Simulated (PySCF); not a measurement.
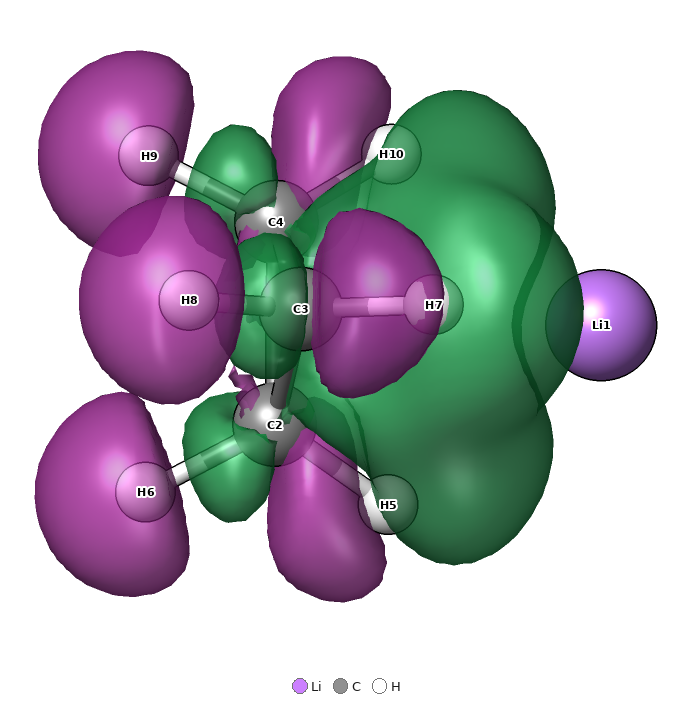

C3H6Li, charge +1, SMILES `[Li+].C1CC1`. Density of the complex less the densities of the two fragments at the same geometry, ±0.01 e/Å³ (green: gain, purple: loss). Fragment A: Li(+1) (atom 1); fragment B: H6C3.

Computed with PySCF, r2SCAN/def2-SVPD, geometry: GFN2-xTB. GFN2-xTB bond lengths at metals and heavier atoms can be off by up to 0.1 Å and shapes distorted, which carries into these values.

Cartesian coordinates (Å):

```
Li1     -2.1056    0.0022    0.0029
C2       0.2607    0.6794   -0.5358
C3       0.2629    0.1240    0.8557
C4       0.2588   -0.8041   -0.3209
H5      -0.6369    1.1771   -0.9267
H6       1.1773    1.1280   -0.8912
H7      -0.6331    0.2148    1.4843
H8       1.1810    0.2056    1.4198
H9       1.1742   -1.3374   -0.5342
H10     -0.6401   -1.3903   -0.5542
```

Which way does charge flow?

Answer. Hirshfeld charges show 0.048 e passing from B to A. By Hirshfeld charges, electrons gather most on Li1 (−0.048 e) and leave H6, H8 and H9 alike most (+0.046 e); 0.34 e is displaced in all.

What is the interaction energy, and which contacts carry it?

Answer. The counterpoise-corrected interaction energy of the frozen fragments is −11.3 kcal/mol without dispersion correction and −11.7 kcal/mol with D3(BJ). D3 uses neutral-atom coefficients and tends to overbind metal cations. The pair geometry is semi-empirical, not a minimum at this level. Contacts: Li1···H10, 2.10 Å, ρ = 0.009 a.u.; Li1···H5, 2.10 Å, ρ = 0.009 a.u.; Li1···H7, 2.10 Å, ρ = 0.009 a.u. The pose is a local one from a semi-empirical search, not shown to be the most stable.

The PySCF run behind this (10 atoms in its input) took 53 s of wall time on one thread of Arm Neoverse V1. The host was shared with other jobs.
